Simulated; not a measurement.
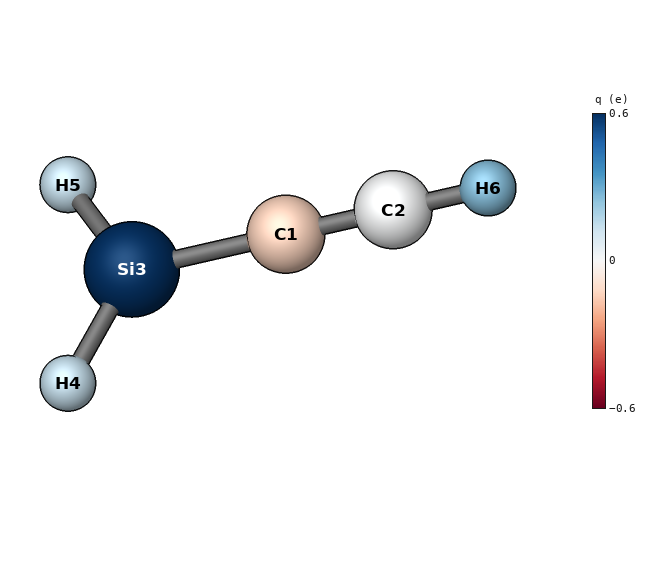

Atoms are coloured by their Mulliken charges. The species has charge +1 and is a spin singlet. The geometry was computed by an optimisation with PBE0-D4/def2-TZVP. No frequency run is at hand to confirm it as a minimum. Properties computed with RKS PBE0-D4/def2-TZVP.

Give the Mulliken charges atom by atom.

```json
{"atom": "C1", "value (e)": "−0.13"}
{"atom": "C2", "value (e)": "0.01"}
{"atom": "Si3", "value (e)": "0.59"}
{"atom": "H4", "value (e)": "0.14"}
{"atom": "H5", "value (e)": "0.14"}
{"atom": "H6", "value (e)": "0.26"}
```

Mulliken values depend strongly on the basis set and can even reverse the polarity of a bond.

Run time: the PBE0-D4/def2-TZVP run behind this (6 atoms in its input) took 8 s on 2 threads of Arm Neoverse V1. The host was shared with other jobs. The program was a development build.
